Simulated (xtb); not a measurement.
Geometry relaxation, with input and output: CH₅B₄ (charge −1) (part 2 of 3)

The same run, continued: CH₅B₄, charge −1; GFN1-xTB (xtb 6.7.1). The geometry comes from this level: GFN2-xTB.

Geometry of the input (Å):
```
B  0.1128  0.6647  0.8318
B  0.6557  -0.8406  -0.1064
C  0.6730  0.6310  -0.6222
B  -0.7605  -0.7129  0.7038
B  -0.8053  0.1403  -0.6918
H  0.3592  1.5171  1.6439
H  1.5050  -1.6604  -0.3363
H  1.3324  1.2498  -1.2322
H  -1.4927  -1.3980  1.3813
H  -1.5797  0.4092  -1.5718
```

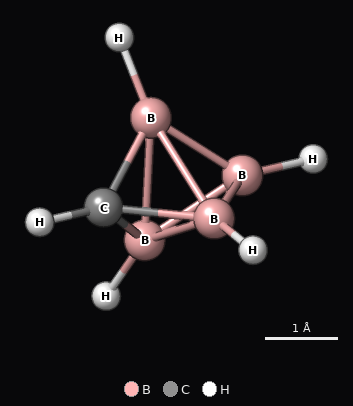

Figure 1. The input geometry (ball-and-stick view, seen at a tilt).

## Output, continued
```
 iter      E             dE          RMSdq      gap      omega  full diag
   1    -10.7427934 -0.107428E+02  0.929E-03    4.88       0.0  T
   2    -10.7427937 -0.223301E-06  0.426E-03    4.88       7.4  T
   3    -10.7427937 -0.151250E-07  0.145E-03    4.88      21.8  T
   4    -10.7427937 -0.234111E-09  0.341E-04    4.88      92.8  T
   5    -10.7427937 -0.640021E-10  0.342E-05    4.88     925.0  T
   6    -10.7427937 -0.256151E-11  0.618E-06    4.88    5120.0  T
     SCC iter.                  ...        0 min,  0.001 sec
     gradient                   ...        0 min,  0.003 sec
 * total energy  :   -10.5877115 Eh     change       -0.3320629E-05 Eh
   gradient norm :     0.0005263 Eh/α   predicted    -0.3312996E-05 (  -0.23%)
   displ. norm   :     0.0030975 α      lambda       -0.6827261E-06
   maximum displ.:     0.0019923 α      in ANC's #9, #5, #14, ...

........................................................................
.............................. CYCLE    6 ..............................
........................................................................

 iter      E             dE          RMSdq      gap      omega  full diag
   1    -10.7429876 -0.107430E+02  0.279E-03    4.89       0.0  T
   2    -10.7429877 -0.104023E-07  0.145E-03    4.89      21.8  T
   3    -10.7429877 -0.766937E-09  0.359E-04    4.89      88.1  T
   4    -10.7429877 -0.656666E-10  0.633E-05    4.89     499.3  T
   5    -10.7429877 -0.627942E-11  0.105E-05    4.89    3022.9  T
     SCC iter.                  ...        0 min,  0.001 sec
     gradient                   ...        0 min,  0.003 sec
 * total energy  :   -10.5877120 Eh     change       -0.4926860E-06 Eh
   gradient norm :     0.0000773 Eh/α   predicted    -0.3410422E-06 ( -30.78%)
   displ. norm   :     0.0001624 α      lambda       -0.4387830E-08
   maximum displ.:     0.0000920 α      in ANC's #9, #23, #24, ...

........................................................................
.............................. CYCLE    7 ..............................
........................................................................

 iter      E             dE          RMSdq      gap      omega  full diag
   1    -10.7429739 -0.107430E+02  0.181E-04    4.89       0.0  T
   2    -10.7429739 -0.897096E-10  0.931E-05    4.89     339.6  T
   3    -10.7429739 -0.322942E-11  0.398E-05    4.89     795.1  T
     SCC iter.                  ...        0 min,  0.001 sec
     gradient                   ...        0 min,  0.003 sec
 * total energy  :   -10.5877120 Eh     change       -0.4083201E-08 Eh
   gradient norm :     0.0000151 Eh/α   predicted    -0.3199398E-08 ( -21.64%)
   displ. norm   :     0.0000307 α      lambda        0.1716691E-08
   maximum displ.:     0.0000142 α      in ANC's #5, #23, #4, ...

   *** GEOMETRY OPTIMIZATION CONVERGED AFTER 7 ITERATIONS ***

------------------------------------------------------------------------
 total energy gain   :        -0.0034708 Eh       -2.1780 kcal/mol
 total RMSD          :         0.0571546 a0        0.0302 Å
 total power (kW/mol):        -1.3018038 (step) -219.7438 (real)
------------------------------------------------------------------------

 ANCopt (total)                0 d,  0 h,  0 min,  0.041 sec
 optimizer setup                ...        0 min,  0.000 sec (  0.170%)
 model hessian                  ...        0 min,  0.001 sec (  1.716%)
 ANC generation                 ...        0 min,  0.000 sec (  0.648%)
 coordinate transformation      ...        0 min,  0.000 sec (  0.107%)
 single point calculation       ...        0 min,  0.039 sec ( 94.657%)
 optimization log               ...        0 min,  0.000 sec (  1.030%)
 hessian update                 ...        0 min,  0.000 sec (  0.082%)
 rational function              ...        0 min,  0.000 sec (  1.001%)

================
 final structure:
================
10
 xtb: 6.7.1
B            0.11862398141647        0.69221833343768        0.86323784326947
B            0.68267828692530       -0.87175409469655       -0.11145194099435
C            0.66612986299207        0.62444150395741       -0.61644152421271
B           -0.76169655042633       -0.71402735453912        0.70487722693046
B           -0.83568147707347        0.14730063864006       -0.71997268820993
H            0.36532954583420        1.53930866045154        1.66622949657132
H            1.52726447125913       -1.68227387120598       -0.34157045076288
H            1.32007112102113        1.23742408479878       -1.22159566713146
H           -1.48228386249715       -1.38948781968371        1.37170572386761
H           -1.60043537945135        0.41683991883988       -1.59502801932753

 Bond Distances (Angstroems)
 ---------------------------
B1-B2=1.9272         B1-C3=1.5792         B1-B4=1.6666         B1-B5=1.9272         B1-H6=1.1930         B2-B1=1.9272
B2-C3=1.5792         B2-B4=1.6666         B2-B5=1.9272         B2-H7=1.1930         C3-B1=1.5792         C3-B2=1.5792
C3-B5=1.5792         C3-H8=1.0815         B4-B1=1.6666         B4-B2=1.6666         B4-B5=1.6666         B4-H9=1.1917
B5-B1=1.9272         B5-B2=1.9272         B5-C3=1.5792         B5-B4=1.6666         B5-H10=1.1930        H6-B1=1.1930
H7-B2=1.1930         H8-C3=1.0815         H9-B4=1.1917         H10-B5=1.1930
 B  H  Rav=1.1927 sigma=0.0006  Rmin=1.1917  Rmax=1.1930     4
 B  B  Rav=1.7969 sigma=0.1303  Rmin=1.6666  Rmax=1.9272     6
 C  H  Rav=1.0815 sigma=0.0000  Rmin=1.0815  Rmax=1.0815     1
 C  B  Rav=1.5792 sigma=0.0000  Rmin=1.5792  Rmax=1.5792     3

 selected bond angles (degree)
 --------------------
C3-B1-B2= 52.40                B4-B1-B2= 54.68                B4-B1-C3= 93.32                B5-B1-B2= 60.00
B5-B1-C3= 52.40                B5-B1-B4= 54.68                H6-B1-B2=148.88                H6-B1-C3=126.12
H6-B1-B4=140.56                H6-B1-B5=148.88                C3-B2-B1= 52.40                B4-B2-B1= 54.68
B4-B2-C3= 93.32                B5-B2-B1= 60.00                B5-B2-C3= 52.40                B5-B2-B4= 54.68
H7-B2-B1=148.88                H7-B2-C3=126.12                H7-B2-B4=140.57                H7-B2-B5=148.88
B2-C3-B1= 75.21                B5-C3-B1= 75.21                B5-C3-B2= 75.21                H8-C3-B1=135.20
H8-C3-B2=135.20                H8-C3-B5=135.20                B2-B4-B1= 70.65                B5-B4-B1= 70.65
B5-B4-B2= 70.65                H9-B4-B1=138.11                H9-B4-B2=138.12                H9-B4-B5=138.11
B2-B5-B1= 60.00                C3-B5-B1= 52.40                C3-B5-B2= 52.40                B4-B5-B1= 54.68
B4-B5-B2= 54.68                B4-B5-C3= 93.32                H10-B5-B1=148.88               H10-B5-B2=148.88
H10-B5-C3=126.12               H10-B5-B4=140.56

 selected dihedral angles (degree)
 ---------------------------------
C3-B2-B1-B4=129.45            C3-B2-B1-B5= 63.60            C3-B2-B1-H6=260.57            B4-B2-B1-C3=230.55
B4-B2-B1-B5=294.15            B4-B2-B1-H6=131.12            B5-B2-B1-C3=296.40            B5-B2-B1-B4= 65.85
B5-B2-B1-H6=196.97            H7-B2-B1-C3= 99.42            H7-B2-B1-B4=228.87            H7-B2-B1-B5=163.02
H7-B2-B1-H6=  0.00            B2-C3-B1-B4=320.87            B2-C3-B1-B5=281.74            B2-C3-B1-H6=140.87
B5-C3-B1-B2= 78.26            B5-C3-B1-B4= 39.13            B5-C3-B1-H6=219.13            H8-C3-B1-B2=219.13
H8-C3-B1-B4=180.00            H8-C3-B1-B5=140.87            H8-C3-B1-H6=  0.00            B1-C3-B2-B4= 39.13
B1-C3-B2-B5= 78.27            B1-C3-B2-H7=219.13            B5-C3-B2-B1=281.73            B5-C3-B2-B4=320.87
B5-C3-B2-H7=140.87            H8-C3-B2-B1=140.87            H8-C3-B2-B4=180.00            H8-C3-B2-B5=219.13
H8-C3-B2-H7=  0.00            B2-B4-B1-C3= 37.79            B2-B4-B1-B5= 75.59            B2-B4-B1-H6=217.79
B5-B4-B1-B2=284.41            B5-B4-B1-C3=322.21            B5-B4-B1-H6=142.21            H9-B4-B1-B2=142.21
H9-B4-B1-C3=180.00            H9-B4-B1-B5=217.79            H9-B4-B1-H6=  0.00            B1-B4-B2-C3=322.21
B1-B4-B2-B5=284.41            B1-B4-B2-H7=142.21            B5-B4-B2-B1= 75.59            B5-B4-B2-C3= 37.79
B5-B4-B2-H7=217.79            H9-B4-B2-B1=217.79            H9-B4-B2-C3=180.00            H9-B4-B2-B5=142.21
H9-B4-B2-H7=  0.00            B2-B5-B1-C3= 63.60            B2-B5-B1-B4=294.15            B2-B5-B1-H6=163.03
C3-B5-B1-B2=296.40            C3-B5-B1-B4=230.55            C3-B5-B1-H6= 99.43            B4-B5-B1-B2= 65.85
B4-B5-B1-C3=129.45            B4-B5-B1-H6=228.87            H10-B5-B1-B2=196.97           H10-B5-B1-C3=260.57
H10-B5-B1-B4=131.13           H10-B5-B1-H6=  0.00           B1-B5-B2-C3=296.40            B1-B5-B2-B4= 65.85
B1-B5-B2-H7=196.98            C3-B5-B2-B1= 63.60            C3-B5-B2-B4=129.45            C3-B5-B2-H7=260.58
B4-B5-B2-B1=294.15            B4-B5-B2-C3=230.55            B4-B5-B2-H7=131.13            H10-B5-B2-B1=163.02
H10-B5-B2-C3= 99.43           H10-B5-B2-B4=228.87           H10-B5-B2-H7=  0.00           B1-B5-C3-B2= 78.26
B1-B5-C3-H8=219.13            B2-B5-C3-B1=281.74            B2-B5-C3-H8=140.87            B4-B5-C3-B1=320.87
B4-B5-C3-B2= 39.13            B4-B5-C3-H8=180.00            H10-B5-C3-B1=140.87           H10-B5-C3-B2=219.13
H10-B5-C3-H8=  0.00           B1-B5-B4-B2=284.41            B1-B5-B4-H9=142.21            B2-B5-B4-B1= 75.59
B2-B5-B4-H9=217.79            C3-B5-B4-B1= 37.79            C3-B5-B4-B2=322.21            C3-B5-B4-H9=180.00
H10-B5-B4-B1=217.79           H10-B5-B4-B2=142.21           H10-B5-B4-H9=  0.00
           -------------------------------------------------
          |                Final Singlepoint                |
           -------------------------------------------------

          ...................................................
          :                      SETUP                      :
          :.................................................:
          :  # basis functions                  30          :
          :  # atomic orbitals                  30          :
          :  # shells                           20          :
          :  # electrons                        22          :
          :  # halogen bonds                     0          :
          :  max. iterations                   250          :
          :  Hamiltonian                  GFN1-xTB          :
          :  restarted?                      false          :
          :  GBSA solvation                  false          :
          :  PC potential                    false          :
          :  electronic temp.          300.0000000     K    :
          :  accuracy                    1.0000000          :
          :  -> integral cutoff          0.2500000E+02      :
          :  -> integral neglect         0.1000000E-07      :
          :  -> SCF convergence          0.1000000E-05 Eh   :
          :  -> wf. convergence          0.2000000E-04 e    :
          :  Broyden damping             0.4000000          :
          :  net charge                         -1          :
          :  unpaired electrons                  0          :
          ...................................................

 iter      E             dE          RMSdq      gap      omega  full diag
   1    -10.7429739 -0.107430E+02  0.707E-06    4.89       0.0  T
   2    -10.7429739 -0.692779E-13  0.328E-06    4.89    9637.3  T
   3    -10.7429739 -0.177636E-13  0.917E-07    4.89   34477.3  T

   *** convergence criteria satisfied after 3 iterations ***

         #    Occupation            Energy/Eh            Energy/eV
      -------------------------------------------------------------
         1        2.0000           -0.4067241             -11.0675
       ...           ...                  ...                  ...
         5        2.0000           -0.3017139              -8.2101
         6        2.0000           -0.2812469              -7.6531
         7        2.0000           -0.2194083              -5.9704
         8        2.0000           -0.2194077              -5.9704
         9        2.0000           -0.2157265              -5.8702
        10        2.0000           -0.1749983              -4.7619
        11        2.0000           -0.1749981              -4.7619 (HOMO)
        12                          0.0045893               0.1249 (LUMO)
        13                          0.0045894               0.1249
        14                          0.1127177               3.0672
        15                          0.1173411               3.1930
        16                          0.1248000               3.3960
       ...                                ...                  ...
        30                          1.1060246              30.0965
      -------------------------------------------------------------
                  HL-Gap            0.1795875 Eh            4.8868 eV
             Fermi-level           -0.0852044 Eh           -2.3185 eV

 SCC (total)                   0 d,  0 h,  0 min,  0.005 sec
 SCC setup                      ...        0 min,  0.000 sec (  1.110%)
 Dispersion                     ...        0 min,  0.000 sec (  0.722%)
 classical contributions        ...        0 min,  0.000 sec (  0.207%)
 integral evaluation            ...        0 min,  0.002 sec ( 29.990%)
 iterations                     ...        0 min,  0.000 sec (  9.319%)
 molecular gradient             ...        0 min,  0.003 sec ( 56.453%)
 printout                       ...        0 min,  0.000 sec (  2.038%)

         :::::::::::::::::::::::::::::::::::::::::::::::::::::
         ::                     SUMMARY                     ::
         :::::::::::::::::::::::::::::::::::::::::::::::::::::
         :: total energy             -10.587711958321 Eh    ::
         :: gradient norm              0.000015113386 Eh/a0 ::
         :: HOMO-LUMO gap              4.886823717536 eV    ::
         ::.................................................::
         :: SCC energy               -10.742973886028 Eh    ::
         :: -> electrostatic           0.111209304785 Eh    ::
         :: repulsion energy           0.158170041927 Eh    ::
         :: dispersion energy         -0.002908114219 Eh    ::
         :: halogen bond corr.         0.000000000000 Eh    ::
         :: add. restraining           0.000000000000 Eh    ::
         :: total charge              -1.000000000000 e     ::
         :::::::::::::::::::::::::::::::::::::::::::::::::::::

           -------------------------------------------------
          |                Numerical Hessian                |
           -------------------------------------------------
step length          :   0.00500
SCC accuracy         :   0.30000
Hessian scale factor :   1.00000
frozen atoms in %    :   0.00000    0
RMS gradient         :   0.00002
estimated CPU  time      0.01 min

writing file <hessian>.

 projected vibrational frequencies (cm⁻¹)
eigval :       -0.00    -0.00     0.00     0.00     0.00     0.00
eigval :      426.70   426.70   538.60   538.60   609.23   650.10
eigval :      749.62   749.62   781.45   781.45   801.96   849.22
eigval :      849.23   883.23   883.24  1058.41  1058.42  1117.01
eigval :     1187.46  2440.65  2440.66  2445.64  2478.34  3089.27
           -------------------------------------------------
          |                Property Printout                |
           -------------------------------------------------

    * Orbital Energies and Occupations
```

Run time: the xtb run behind this (10 atoms in its input) took 0.5 s on one thread of Intel Xeon Platinum 8375C (Ice Lake). The command was `xtb geom.xyz --ohess vtight --gfn 1 -P 1 > run.log 2> xtb.err`. The host was shared with other jobs, which can slow a run.
